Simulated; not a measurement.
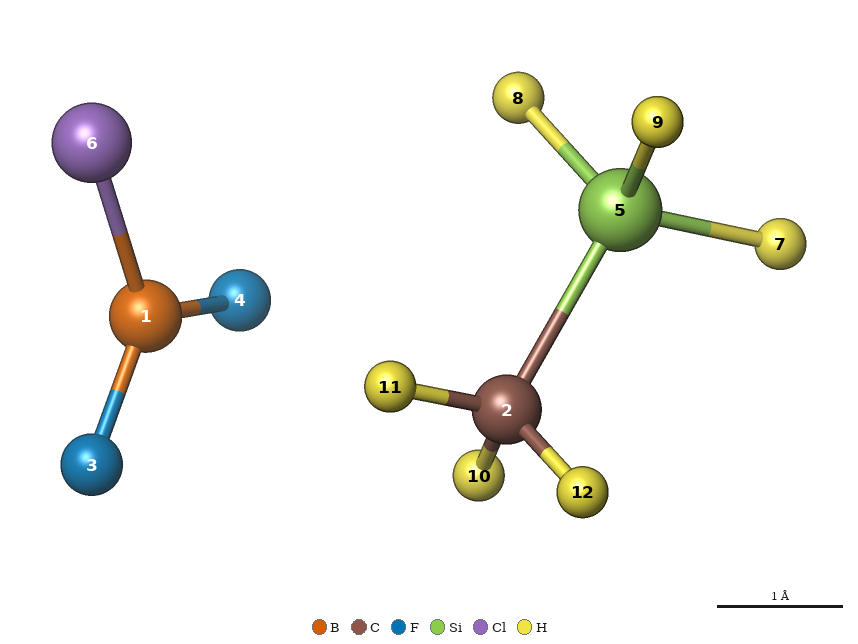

Numbered structure. Computed geometry: PBE0-D4/def2-TZVP optimisation. No frequency run is at hand to confirm it as a minimum.

Give these bond angles: F3–B1–F4, F3–B1–Cl6, F4–B1–Cl6, Si5–C2–H10, Si5–C2–H11, Si5–C2–H12, C2–Si5–H7, C2–Si5–H8, C2–Si5–H9.

| angle | degrees |
| --- | --- |
| F3–B1–F4 | 119.0 |
| F3–B1–Cl6 | 120.4 |
| F4–B1–Cl6 | 120.6 |
| Si5–C2–H10 | 111.1 |
| Si5–C2–H11 | 111.2 |
| Si5–C2–H12 | 110.6 |
| C2–Si5–H7 | 110.4 |
| C2–Si5–H8 | 110.8 |
| C2–Si5–H9 | 110.4 |

Run time: the PBE0-D4/def2-TZVP run behind this (12 atoms in its input) took 67 s on 8 threads of Arm Neoverse V2. The host was shared, so the time is rough. The program was a development build.
